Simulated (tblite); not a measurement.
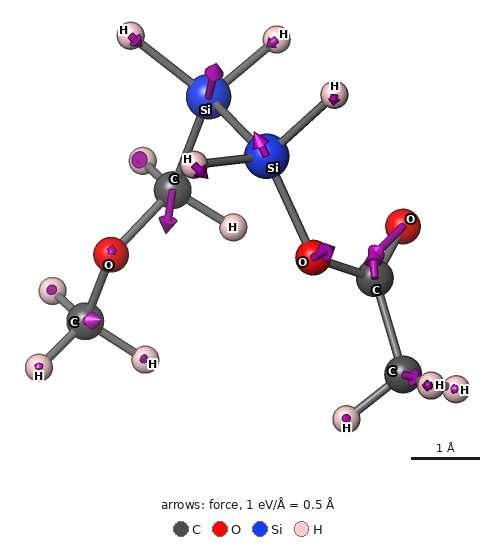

Starting geometry of C4H12O3Si2 with the computed forces as purple arrows. A ball-and-stick model, seen at a tilt.

Method: tblite, GFN2-xTB geometry optimisation, gas phase. 

### Is this structure relaxed? If not, where do the atoms go?

It isn't relaxed: the largest force vector, on an O atom, is 2.20 eV/Å. The final displacements have little in common with the starting forces (cosine between the two patterns 0.09). After 138 geometry steps the energy has fallen by 42.0 kJ/mol. The largest move after the best rigid fit is that of an H atom, 1.10 Å. Largest moves by element: H 1.10 Å, O 0.68 Å, C 0.62 Å, Si 0.44 Å. Near-neighbour distances that change, for instance: O–Si 3.469 → 2.743 Å, C–Si 1.858 → 1.916 Å, C–O 1.352 → 1.310 Å, H–Si 1.487 → 1.464 Å. Among the angles between lasting bonds that change: O–C–Si 116.7° → 103.5°, Si–Si–H 109.5° → 121.9°, Si–Si–H 110.8° → 121.2°. Among other motions, groups turn about O–Si by about 40°, C–Si by about 40°, Si–Si by about 25°.

Run time: the GFN2-xTB geometry optimisation behind this (21 atoms in its input) took 2.2 s of wall time on one thread of Arm Neoverse N1, with a peak memory of 0.18 GiB. The host was shared, so the time is rough.
